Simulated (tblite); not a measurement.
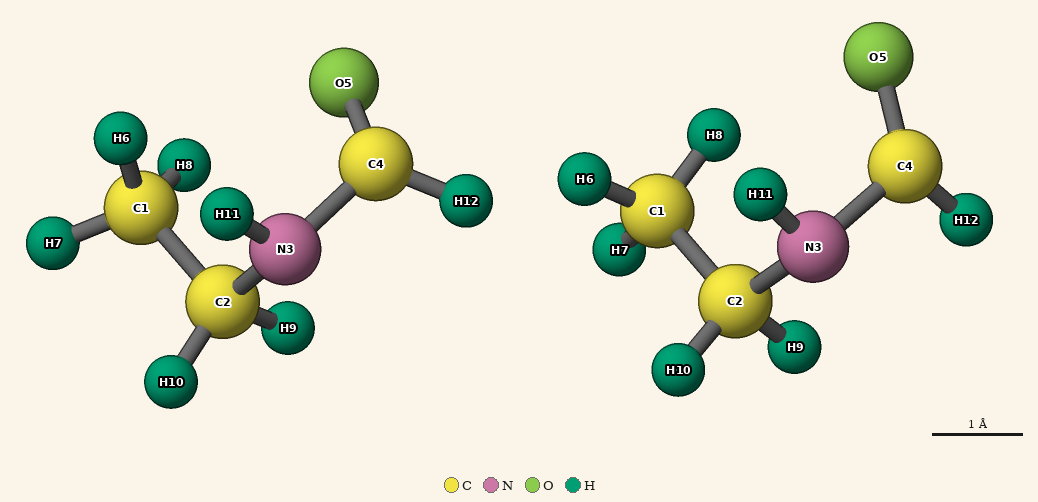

Two geometries of C$_{3}$H$_{7}$NO (charge −1, multiplicity 2), drawn at one scale. One is the start of a relaxation, the other its converged end. Style: ball-and-stick. Shown at a tilt.

Method: GFN2-xTB geometry optimisation, gas phase in tblite 0.8.0. 

> Which one is relaxed?

The right one is the relaxed one. The atom that moves furthest after the best rigid fit is H7 (0.82 Å). By element the largest moves are H 0.82 Å, O 0.57 Å, C 0.18 Å, N 0.11 Å. Near-neighbour distances that change, for instance: C4–O5 1.358 → 1.304 Å, C1–C2 1.499 → 1.533 Å, N3–C4 1.438 → 1.470 Å, C4–H12 1.091 → 1.118 Å. Among the angles between lasting bonds that change: C1–C2–N3 107.5° → 113.9°, N3–C4–H12 114.6° → 108.5°, C4–N3–H11 111.3° → 105.7°. Groups turn about C1–C2 by about 50°, N3–C4 by about 40°. The energy falls by 54.6 kJ/mol in 68 geometry steps.

Cost: the GFN2-xTB geometry optimisation behind this (12 atoms in its input) took 0.23 s of wall time on one thread of Arm Neoverse V1, with a peak memory of 0.18 GiB. The host was shared with other jobs.
